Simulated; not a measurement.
# Where Ba sits on Hf(0001)

Ba atoms on one face of a Hf(0001) slab of four planes, one for every four atoms of the outermost plane. The atoms were relaxed with PBE. Deeper planes are drawn paler.

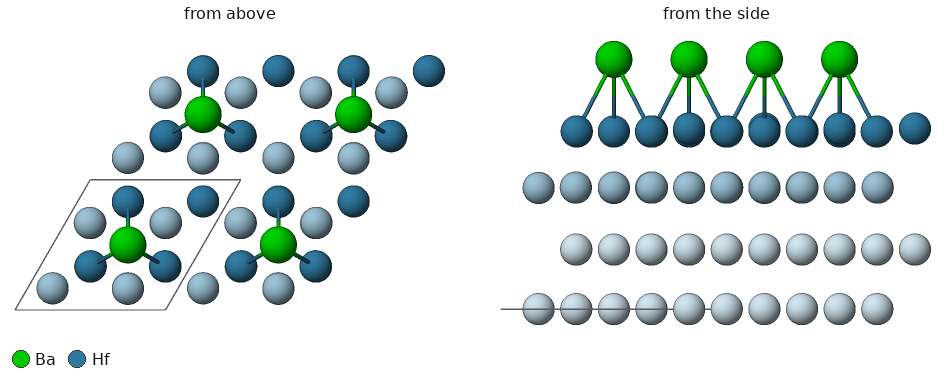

Each Ba sits in a hollow between three atoms, 3.04 Å above the outermost plane of Hf, with Ba–Hf distances of 3.57 Å. No atom of the second plane lies below it, which makes it the fcc hollow. Whether another site would be lower in energy isn't told by this run.

Measured cost: 9 min on 4 threads of Arm Neoverse V1, shared host (relaxation of atoms and DOS, PBE, BaHf16, 17 atoms, k-mesh 6×6×1, cutoff 420 eV).
